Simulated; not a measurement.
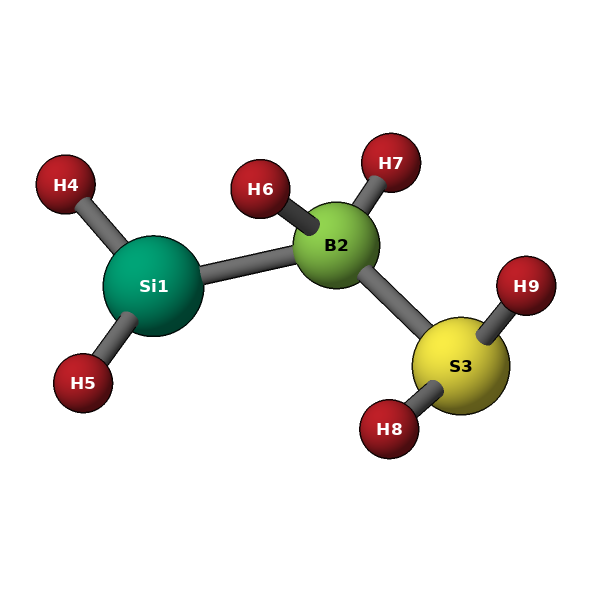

The questions are on Mulliken charges. State: charge +1, singlet. The computed structure is the end point of a PBE0-D4/def2-TZVP optimisation. No frequency run is at hand to confirm it as a minimum. Level of theory: RKS PBE0-D4/def2-TZVP.

Q: Which atom carries the highest charge (most positive or least negative)?

A: H9 (0.25 e).

Q: And the lowest?

A: B2 (−0.22 e).

List the Mulliken charges.

| atom | value (e) |
| --- | --- |
| Si1 | 0.19 |
| B2 | −0.22 |
| S3 | 0.11 |
| H4 | 0.10 |
| H5 | 0.08 |
| H6 | 0.13 |
| H7 | 0.12 |
| H8 | 0.24 |
| H9 | 0.25 |

Mulliken values depend strongly on the basis set and can even reverse the polarity of a bond.

Run time: the PBE0-D4/def2-TZVP run behind this (9 atoms in its input) needed 22 s on 2 threads of Arm Neoverse V1. The host was shared with other jobs. The program was a development build.
